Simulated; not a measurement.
**Molecular dynamics of SiH$_{4}$ClF (part 1 of 3)**

- system: SiH$_{4}$ClF
- method: RKS revPBE/6-31G*

It belongs to a series of runs on one base structure; here: dynamics from the highest image of the converged band. Figures and captions count atoms from 1; the log counts them from 0 in places.

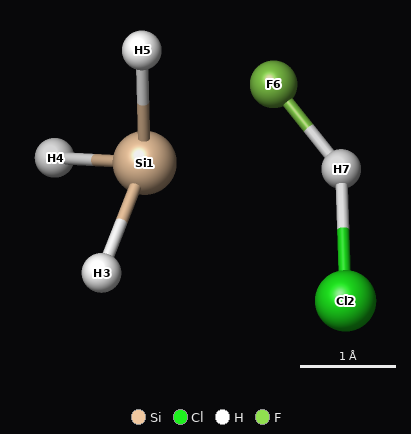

The input geometry (ball-and-stick view, seen at a tilt; atoms are numbered from 1 in the order of the input). Bond lengths as drawn: Cl–H 1.57 Å, F–H 1.15 Å and H–Si 1.49 to 1.50 Å.

**The input**
```yaml
crystal:
  periodic: [false, false, false]
  atoms:
    - { symbol: Si, position_ang: [-0.185606, 0.0, -0.09784] }
    - { symbol: Cl, position_ang: [0.061549, 0.0, 2.460077] }
    - { symbol: H, position_ang: [1.310375, 0.0, -0.007458] }
    - { symbol: H, position_ang: [-0.539831, 1.264326, -0.812244] }
    - { symbol: H, position_ang: [-0.53983, -1.264326, -0.812244] }
    - { symbol: F, position_ang: [-1.87939, 0.0, 0.778185] }
    - { symbol: H, position_ang: [-1.372168, 0.0, 1.814324] }
basis:
  gaussian: { orbitals: "6-31G*" }
hamiltonian:
  xc: revpbe
md:
  timestep: 0.5
  n_steps: 200
  ensemble: nve
  temperature: 100.0
  initial_velocities: maxwell_boltzmann
  seed: 9215
```

Command:
```bash
dft run input.yaml --threads 1 --pin off --max-ram 2048MiB --backend cpu --events-out ev --progress --plain --runs-dir out
```

**The program's output**
```
Engine: dft, aarch64-unknown-linux-gnu
Functional definition: revPBE
  parameter kappa = 1.245
  parameter beta = 0.06672455060314922
  exchange = pbe_x(kappa = kappa, mu = beta*pi^2/3)
  correlation = pbe_c(beta = beta)
745 factors; their error is unknown
mean field evaluation 1: about -23174.7549 eV, gradient 2.5e1 eV
mean field evaluation 2: about -23173.4990 eV, gradient 4.0e1 eV
mean field evaluation 4: about -23175.9561 eV, gradient 2.4e0 eV
mean field evaluation 8: about -23175.9267 eV, gradient 3.3e-2 eV
mean field -23175.92668833 eV, -851.6995965888 hartree, gradient 4.5e-5 eV, S^2 0.000000; 0 other end points of the search recorded, 0 dependent functions left out
the calculation of the forces begins
reference -23175.92672635 eV, -851.6995979861 hartree; 22, 22 occupied and 39, 39 virtual orbitals, 745 factors
md step     0: t =     0.00 fs  T =   100.0 K  F+E_penalty+E_count = -23175.92668833 eV  E_kin = 0.064630 eV  conserved = -23175.86205833 eV  (26 SCF iters)
these checks for a lower state are left out or cut short: starts, cluster_reference, orbital_swaps, neighbouring_geometries, increment
745 factors; their error is unknown
mean field evaluation 16: about -23175.9734 eV, gradient 2.6e-1 eV
mean field -23175.92616513 eV, -851.6995773617 hartree, gradient 1.1e-5 eV, S^2 0.000000; 0 other end points of the search recorded, 0 dependent functions left out
the calculation of the forces begins
reference -23175.92620317 eV, -851.6995787594 hartree; 22, 22 occupied and 39, 39 virtual orbitals, 745 factors
md step     1: t =     0.50 fs  T =    99.2 K  F+E_penalty+E_count = -23175.92616513 eV  E_kin = 0.064109 eV  conserved = -23175.86205564 eV  (23 SCF iters)
[... from here on the SCF iterations and repeated set-up lines of each step are left out, up to the last step ...]
md step     2: t =     1.00 fs  T =    96.7 K  F+E_penalty+E_count = -23175.92451238 eV  E_kin = 0.062466 eV  conserved = -23175.86204667 eV  (23 SCF iters)
md step     3: t =     1.50 fs  T =    92.6 K  F+E_penalty+E_count = -23175.92187352 eV  E_kin = 0.059841 eV  conserved = -23175.86203270 eV  (23 SCF iters)
md step     4: t =     2.00 fs  T =    87.4 K  F+E_penalty+E_count = -23175.91847124 eV  E_kin = 0.056456 eV  conserved = -23175.86201570 eV  (23 SCF iters)
md step     5: t =     2.50 fs  T =    81.4 K  F+E_penalty+E_count = -23175.91457636 eV  E_kin = 0.052578 eV  conserved = -23175.86199795 eV  (23 SCF iters)
md step     6: t =     3.00 fs  T =    75.0 K  F+E_penalty+E_count = -23175.91047146 eV  E_kin = 0.048490 eV  conserved = -23175.86198158 eV  (23 SCF iters)
md step     7: t =     3.50 fs  T =    68.8 K  F+E_penalty+E_count = -23175.90641561 eV  E_kin = 0.044447 eV  conserved = -23175.86196871 eV  (23 SCF iters)
md step     8: t =     4.00 fs  T =    62.9 K  F+E_penalty+E_count = -23175.90261438 eV  E_kin = 0.040654 eV  conserved = -23175.86196034 eV  (22 SCF iters)
md step     9: t =     4.50 fs  T =    57.6 K  F+E_penalty+E_count = -23175.89920216 eV  E_kin = 0.037245 eV  conserved = -23175.86195678 eV  (22 SCF iters)
md step    10: t =     5.00 fs  T =    53.0 K  F+E_penalty+E_count = -23175.89623708 eV  E_kin = 0.034280 eV  conserved = -23175.86195749 eV  (22 SCF iters)
md step    11: t =     5.50 fs  T =    49.1 K  F+E_penalty+E_count = -23175.89370918 eV  E_kin = 0.031748 eV  conserved = -23175.86196128 eV  (22 SCF iters)
md step    12: t =     6.00 fs  T =    45.8 K  F+E_penalty+E_count = -23175.89155912 eV  E_kin = 0.029593 eV  conserved = -23175.86196656 eV  (22 SCF iters)
md step    13: t =     6.50 fs  T =    42.9 K  F+E_penalty+E_count = -23175.88970337 eV  E_kin = 0.027732 eV  conserved = -23175.86197148 eV  (22 SCF iters)
md step    14: t =     7.00 fs  T =    40.4 K  F+E_penalty+E_count = -23175.88806165 eV  E_kin = 0.026087 eV  conserved = -23175.86197485 eV  (22 SCF iters)
md step    15: t =     7.50 fs  T =    38.1 K  F+E_penalty+E_count = -23175.88658010 eV  E_kin = 0.024605 eV  conserved = -23175.86197556 eV  (22 SCF iters)
md step    16: t =     8.00 fs  T =    36.0 K  F+E_penalty+E_count = -23175.88524841 eV  E_kin = 0.023275 eV  conserved = -23175.86197291 eV  (22 SCF iters)
md step    17: t =     8.50 fs  T =    34.3 K  F+E_penalty+E_count = -23175.88410802 eV  E_kin = 0.022141 eV  conserved = -23175.86196721 eV  (23 SCF iters)
md step    18: t =     9.00 fs  T =    32.9 K  F+E_penalty+E_count = -23175.88324889 eV  E_kin = 0.021290 eV  conserved = -23175.86195927 eV  (23 SCF iters)
md step    19: t =     9.50 fs  T =    32.3 K  F+E_penalty+E_count = -23175.88279667 eV  E_kin = 0.020846 eV  conserved = -23175.86195043 eV  (29 SCF iters)
md step    20: t =    10.00 fs  T =    32.4 K  F+E_penalty+E_count = -23175.88289150 eV  E_kin = 0.020949 eV  conserved = -23175.86194233 eV  (29 SCF iters)
md step    21: t =    10.50 fs  T =    33.6 K  F+E_penalty+E_count = -23175.88366186 eV  E_kin = 0.021725 eV  conserved = -23175.86193668 eV  (29 SCF iters)
md step    22: t =    11.00 fs  T =    36.0 K  F+E_penalty+E_count = -23175.88519746 eV  E_kin = 0.023262 eV  conserved = -23175.86193497 eV  (25 SCF iters)
md step    23: t =    11.50 fs  T =    39.6 K  F+E_penalty+E_count = -23175.88752602 eV  E_kin = 0.025588 eV  conserved = -23175.86193814 eV  (29 SCF iters)
md step    24: t =    12.00 fs  T =    44.3 K  F+E_penalty+E_count = -23175.89059847 eV  E_kin = 0.028652 eV  conserved = -23175.86194635 eV  (29 SCF iters)
md step    25: t =    12.50 fs  T =    50.0 K  F+E_penalty+E_count = -23175.89428630 eV  E_kin = 0.032327 eV  conserved = -23175.86195918 eV  (29 SCF iters)
md step    26: t =    13.00 fs  T =    56.3 K  F+E_penalty+E_count = -23175.89839090 eV  E_kin = 0.036416 eV  conserved = -23175.86197494 eV  (29 SCF iters)
md step    27: t =    13.50 fs  T =    62.9 K  F+E_penalty+E_count = -23175.90266690 eV  E_kin = 0.040675 eV  conserved = -23175.86199180 eV  (29 SCF iters)
md step    28: t =    14.00 fs  T =    69.4 K  F+E_penalty+E_count = -23175.90685296 eV  E_kin = 0.044845 eV  conserved = -23175.86200755 eV  (29 SCF iters)
md step    29: t =    14.50 fs  T =    75.3 K  F+E_penalty+E_count = -23175.91070705 eV  E_kin = 0.048687 eV  conserved = -23175.86202006 eV  (28 SCF iters)
md step    30: t =    15.00 fs  T =    80.5 K  F+E_penalty+E_count = -23175.91403990 eV  E_kin = 0.052012 eV  conserved = -23175.86202761 eV  (28 SCF iters)
md step    31: t =    15.50 fs  T =    84.7 K  F+E_penalty+E_count = -23175.91674193 eV  E_kin = 0.054712 eV  conserved = -23175.86202967 eV  (28 SCF iters)
md step    32: t =    16.00 fs  T =    87.8 K  F+E_penalty+E_count = -23175.91879696 eV  E_kin = 0.056772 eV  conserved = -23175.86202545 eV  (28 SCF iters)
md step    33: t =    16.50 fs  T =    90.2 K  F+E_penalty+E_count = -23175.92028639 eV  E_kin = 0.058270 eV  conserved = -23175.86201594 eV  (27 SCF iters)
md step    34: t =    17.00 fs  T =    91.9 K  F+E_penalty+E_count = -23175.92137712 eV  E_kin = 0.059375 eV  conserved = -23175.86200243 eV  (28 SCF iters)
md step    35: t =    17.50 fs  T =    93.3 K  F+E_penalty+E_count = -23175.92230017 eV  E_kin = 0.060313 eV  conserved = -23175.86198686 eV  (28 SCF iters)
md step    36: t =    18.00 fs  T =    94.9 K  F+E_penalty+E_count = -23175.92332090 eV  E_kin = 0.061350 eV  conserved = -23175.86197105 eV  (28 SCF iters)
md step    37: t =    18.50 fs  T =    97.1 K  F+E_penalty+E_count = -23175.92470714 eV  E_kin = 0.062750 eV  conserved = -23175.86195694 eV  (27 SCF iters)
md step    38: t =    19.00 fs  T =   100.2 K  F+E_penalty+E_count = -23175.92669795 eV  E_kin = 0.064752 eV  conserved = -23175.86194613 eV  (28 SCF iters)
md step    39: t =    19.50 fs  T =   104.5 K  F+E_penalty+E_count = -23175.92947794 eV  E_kin = 0.067538 eV  conserved = -23175.86193971 eV  (28 SCF iters)
md step    40: t =    20.00 fs  T =   110.2 K  F+E_penalty+E_count = -23175.93315952 eV  E_kin = 0.071221 eV  conserved = -23175.86193821 eV  (25 SCF iters)
md step    41: t =    20.50 fs  T =   117.3 K  F+E_penalty+E_count = -23175.93777449 eV  E_kin = 0.075833 eV  conserved = -23175.86194151 eV  (28 SCF iters)
md step    42: t =    21.00 fs  T =   125.8 K  F+E_penalty+E_count = -23175.94327542 eV  E_kin = 0.081326 eV  conserved = -23175.86194907 eV  (28 SCF iters)
md step    43: t =    21.50 fs  T =   135.5 K  F+E_penalty+E_count = -23175.94954573 eV  E_kin = 0.087586 eV  conserved = -23175.86195975 eV  (28 SCF iters)
md step    44: t =    22.00 fs  T =   146.1 K  F+E_penalty+E_count = -23175.95641790 eV  E_kin = 0.094446 eV  conserved = -23175.86197204 eV  (29 SCF iters)
md step    45: t =    22.50 fs  T =   157.4 K  F+E_penalty+E_count = -23175.96369767 eV  E_kin = 0.101713 eV  conserved = -23175.86198430 eV  (28 SCF iters)
md step    46: t =    23.00 fs  T =   169.0 K  F+E_penalty+E_count = -23175.97119176 eV  E_kin = 0.109197 eV  conserved = -23175.86199490 eV  (29 SCF iters)
md step    47: t =    23.50 fs  T =   180.6 K  F+E_penalty+E_count = -23175.97873552 eV  E_kin = 0.116734 eV  conserved = -23175.86200198 eV  (29 SCF iters)
md step    48: t =    24.00 fs  T =   192.2 K  F+E_penalty+E_count = -23175.98621823 eV  E_kin = 0.124214 eV  conserved = -23175.86200459 eV  (28 SCF iters)
md step    49: t =    24.50 fs  T =   203.6 K  F+E_penalty+E_count = -23175.99359940 eV  E_kin = 0.131597 eV  conserved = -23175.86200238 eV  (28 SCF iters)
md step    50: t =    25.00 fs  T =   214.9 K  F+E_penalty+E_count = -23176.00091509 eV  E_kin = 0.138919 eV  conserved = -23175.86199563 eV  (28 SCF iters)
md step    51: t =    25.50 fs  T =   226.3 K  F+E_penalty+E_count = -23176.00827256 eV  E_kin = 0.146287 eV  conserved = -23175.86198537 eV  (28 SCF iters)
md step    52: t =    26.00 fs  T =   238.1 K  F+E_penalty+E_count = -23176.01583434 eV  E_kin = 0.153861 eV  conserved = -23175.86197316 eV  (27 SCF iters)
md step    53: t =    26.50 fs  T =   250.4 K  F+E_penalty+E_count = -23176.02379493 eV  E_kin = 0.161834 eV  conserved = -23175.86196061 eV  (28 SCF iters)
md step    54: t =    27.00 fs  T =   263.7 K  F+E_penalty+E_count = -23176.03235511 eV  E_kin = 0.170406 eV  conserved = -23175.86194906 eV  (28 SCF iters)
md step    55: t =    27.50 fs  T =   278.1 K  F+E_penalty+E_count = -23176.04169888 eV  E_kin = 0.179759 eV  conserved = -23175.86193982 eV  (28 SCF iters)
md step    56: t =    28.00 fs  T =   294.0 K  F+E_penalty+E_count = -23176.05197454 eV  E_kin = 0.190041 eV  conserved = -23175.86193368 eV  (28 SCF iters)
md step    57: t =    28.50 fs  T =   311.5 K  F+E_penalty+E_count = -23176.06328239 eV  E_kin = 0.201351 eV  conserved = -23175.86193101 eV  (28 SCF iters)
md step    58: t =    29.00 fs  T =   330.7 K  F+E_penalty+E_count = -23176.07566783 eV  E_kin = 0.213735 eV  conserved = -23175.86193244 eV  (25 SCF iters)
md step    59: t =    29.50 fs  T =   351.5 K  F+E_penalty+E_count = -23176.08911561 eV  E_kin = 0.227177 eV  conserved = -23175.86193834 eV  (28 SCF iters)
md step    60: t =    30.00 fs  T =   373.8 K  F+E_penalty+E_count = -23176.10354499 eV  E_kin = 0.241596 eV  conserved = -23175.86194909 eV  (28 SCF iters)
md step    61: t =    30.50 fs  T =   397.4 K  F+E_penalty+E_count = -23176.11880419 eV  E_kin = 0.256839 eV  conserved = -23175.86196511 eV  (28 SCF iters)
md step    62: t =    31.00 fs  T =   421.9 K  F+E_penalty+E_count = -23176.13466681 eV  E_kin = 0.272680 eV  conserved = -23175.86198650 eV  (28 SCF iters)
md step    63: t =    31.50 fs  T =   446.9 K  F+E_penalty+E_count = -23176.15083622 eV  E_kin = 0.288824 eV  conserved = -23175.86201196 eV  (27 SCF iters)
md step    64: t =    32.00 fs  T =   471.8 K  F+E_penalty+E_count = -23176.16696913 eV  E_kin = 0.304931 eV  conserved = -23175.86203846 eV  (27 SCF iters)
md step    65: t =    32.50 fs  T =   496.2 K  F+E_penalty+E_count = -23176.18272634 eV  E_kin = 0.320666 eV  conserved = -23175.86206075 eV  (28 SCF iters)
md step    66: t =    33.00 fs  T =   519.5 K  F+E_penalty+E_count = -23176.19785419 eV  E_kin = 0.335783 eV  conserved = -23175.86207138 eV  (28 SCF iters)
md step    67: t =    33.50 fs  T =   541.9 K  F+E_penalty+E_count = -23176.21228884 eV  E_kin = 0.350225 eV  conserved = -23175.86206410 eV  (28 SCF iters)
md step    68: t =    34.00 fs  T =   563.5 K  F+E_penalty+E_count = -23176.22624856 eV  E_kin = 0.364212 eV  conserved = -23175.86203613 eV  (28 SCF iters)
md step    69: t =    34.50 fs  T =   585.3 K  F+E_penalty+E_count = -23176.24026765 eV  E_kin = 0.378277 eV  conserved = -23175.86199089 eV  (27 SCF iters)
md step    70: t =    35.00 fs  T =   608.4 K  F+E_penalty+E_count = -23176.25512515 eV  E_kin = 0.393184 eV  conserved = -23175.86194087 eV  (27 SCF iters)
md step    71: t =    35.50 fs  T =   634.0 K  F+E_penalty+E_count = -23176.27164578 eV  E_kin = 0.409741 eV  conserved = -23175.86190492 eV  (26 SCF iters)
md step    72: t =    36.00 fs  T =   663.0 K  F+E_penalty+E_count = -23176.29041538 eV  E_kin = 0.428515 eV  conserved = -23175.86190043 eV  (26 SCF iters)
md step    73: t =    36.50 fs  T =   695.6 K  F+E_penalty+E_count = -23176.31151797 eV  E_kin = 0.449582 eV  conserved = -23175.86193569 eV  (25 SCF iters)
md step    74: t =    37.00 fs  T =   730.9 K  F+E_penalty+E_count = -23176.33441638 eV  E_kin = 0.472412 eV  conserved = -23175.86200448 eV  (26 SCF iters)
md step    75: t =    37.50 fs  T =   767.4 K  F+E_penalty+E_count = -23176.35805326 eV  E_kin = 0.495966 eV  conserved = -23175.86208770 eV  (25 SCF iters)
md step    76: t =    38.00 fs  T =   803.0 K  F+E_penalty+E_count = -23176.38114817 eV  E_kin = 0.518987 eV  conserved = -23175.86216138 eV  (25 SCF iters)
md step    77: t =    38.50 fs  T =   836.1 K  F+E_penalty+E_count = -23176.40257337 eV  E_kin = 0.540370 eV  conserved = -23175.86220382 eV  (24 SCF iters)
md step    78: t =    39.00 fs  T =   865.6 K  F+E_penalty+E_count = -23176.42167500 eV  E_kin = 0.559469 eV  conserved = -23175.86220600 eV  (25 SCF iters)
md step    79: t =    39.50 fs  T =   891.6 K  F+E_penalty+E_count = -23176.43842719 eV  E_kin = 0.576256 eV  conserved = -23175.86217082 eV  (26 SCF iters)
md step    80: t =    40.00 fs  T =   914.9 K  F+E_penalty+E_count = -23176.45340074 eV  E_kin = 0.591292 eV  conserved = -23175.86210890 eV  (25 SCF iters)
md step    81: t =    40.50 fs  T =   937.0 K  F+E_penalty+E_count = -23176.46758905 eV  E_kin = 0.605552 eV  conserved = -23175.86203704 eV  (26 SCF iters)
md step    82: t =    41.00 fs  T =   959.6 K  F+E_penalty+E_count = -23176.48215088 eV  E_kin = 0.620179 eV  conserved = -23175.86197161 eV  (26 SCF iters)
md step    83: t =    41.50 fs  T =   984.4 K  F+E_penalty+E_count = -23176.49814665 eV  E_kin = 0.636220 eV  conserved = -23175.86192683 eV  (26 SCF iters)
md step    84: t =    42.00 fs  T =  1012.5 K  F+E_penalty+E_count = -23176.51631349 eV  E_kin = 0.654402 eV  conserved = -23175.86191174 eV  (26 SCF iters)
md step    85: t =    42.50 fs  T =  1044.4 K  F+E_penalty+E_count = -23176.53691533 eV  E_kin = 0.674985 eV  conserved = -23175.86193016 eV  (25 SCF iters)
md step    86: t =    43.00 fs  T =  1079.5 K  F+E_penalty+E_count = -23176.55968247 eV  E_kin = 0.697703 eV  conserved = -23175.86197958 eV  (25 SCF iters)
md step    87: t =    43.50 fs  T =  1116.8 K  F+E_penalty+E_count = -23176.58385243 eV  E_kin = 0.721801 eV  conserved = -23175.86205120 eV  (25 SCF iters)
md step    88: t =    44.00 fs  T =  1154.5 K  F+E_penalty+E_count = -23176.60831305 eV  E_kin = 0.746183 eV  conserved = -23175.86213007 eV  (25 SCF iters)
md step    89: t =    44.50 fs  T =  1190.8 K  F+E_penalty+E_count = -23176.63184040 eV  E_kin = 0.769643 eV  conserved = -23175.86219733 eV  (25 SCF iters)
md step    90: t =    45.00 fs  T =  1224.1 K  F+E_penalty+E_count = -23176.65339973 eV  E_kin = 0.791166 eV  conserved = -23175.86223329 eV  (26 SCF iters)
md step    91: t =    45.50 fs  T =  1253.6 K  F+E_penalty+E_count = -23176.67245041 eV  E_kin = 0.810227 eV  conserved = -23175.86222315 eV  (26 SCF iters)
```

Time and hardware: the revPBE/6-31G* dynamics run behind this (7 atoms in its input) took 4.1 min of wall time on one thread of Arm Neoverse V2, with a peak memory of 0.11 GiB. The host was shared, so the time is rough. The program was a development build.
